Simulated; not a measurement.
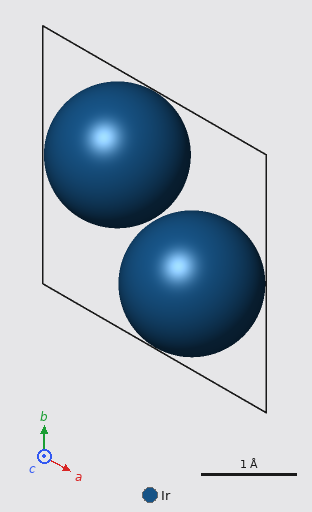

Starting structure of crystalline Ir (built on the hcp type). The picture is a spheres-only view of the cell of the calculation, seen along the c axis.

The calculation used an electronic-structure code, DFT PBE, scalar-relativistic, plane waves, PAW.

The input:
```yaml
crystal:
  lattice:
    - [2.7151030582, 0.0, 0.0]
    - [-1.3575515291, 2.3513482223, 0.0]
    - [0.0, 0.0, 4.4346683284]
  atoms:
    - { symbol: Ir, position: [0.3333333333, 0.6666666667, 0.75] }
    - { symbol: Ir, position: [0.6666666667, 0.3333333333, 0.25] }
basis:
  ecutwfc: 420
  ecutrho_ratio: 4
kpoints:
  mp_grid: { grid: [18, 18, 10] }
hamiltonian:
  xc: pbe
scf:
  occupations: { method: gaussian, width: 0.05 }
output:
  forces: true
  stress: true
  eigenvalues: true
relax:
  f_tol: 0.01
  max_steps: 60
  cell: { stress_tol: 0.04 }
```

> Where does the relaxation end?

The atoms keep their places relative to the cell (all moves are under 0.005 Å). The drawn cell changes as follows: a = b 2.715 → 2.748 Å (+1.2 %), c 4.435 → 4.452 Å (+0.4 %); the volume changes by +2.9 %. Near-neighbour distances that change, for instance: Ir1–Ir1 2.715 → 2.748 Å, Ir1–Ir2 2.715 → 2.734 Å. The space group stays P6_3/mmc (No. 194). After 3 accepted moves (5 points after the start) the energy has fallen by 27.0 meV per cell of the calculation. All forces vanish by symmetry, so only the cell relaxes. Pressure: 10.44 GPa at the start and −0.03 GPa at the end. The line search rejected the trial step at point 1 of the run. The SCF was repeated once at an unchanged geometry on a basis and grid sized afresh for the cell, which shifted the energy by 0.4 meV per cell of the calculation at most. The run took about 30 core-seconds on a shared host.

Step by step:

```json
{"step": "0", "E − E(0), meV/atom": "0.00", "pressure, GPa": "10.44", "volume, Å³/atom": "14.156", "note": ""}
{"step": "1", "E − E(0), meV/atom": "25.70", "pressure, GPa": "-15.39", "volume, Å³/atom": "15.324", "note": "rejected"}
{"step": "2", "E − E(0), meV/atom": "-13.15", "pressure, GPa": "-1.10", "volume, Å³/atom": "14.609", "note": ""}
{"step": "3", "E − E(0), meV/atom": "-13.34", "pressure, GPa": "0.02", "volume, Å³/atom": "14.562", "note": ""}
{"step": "4", "E − E(0), meV/atom": "-13.34", "pressure, GPa": "0.00", "volume, Å³/atom": "14.562", "note": ""}
{"step": "5", "E − E(0), meV/atom": "-13.52", "pressure, GPa": "-0.03", "volume, Å³/atom": "14.562", "note": "same geometry, new basis"}
```

The structure at the end:

```xyz
2
Lattice="2.7483 0.0000 0.0000 -1.3741 2.3801 0.0000 0.0000 0.0000 4.4525" Properties=species:S:1:pos:R:3 pbc="T T T"
Ir    0.0000    1.5867    3.3393
Ir    1.3741    0.7934    1.1131
```

The end point in the same view:

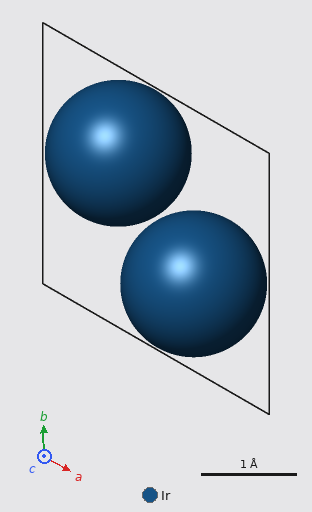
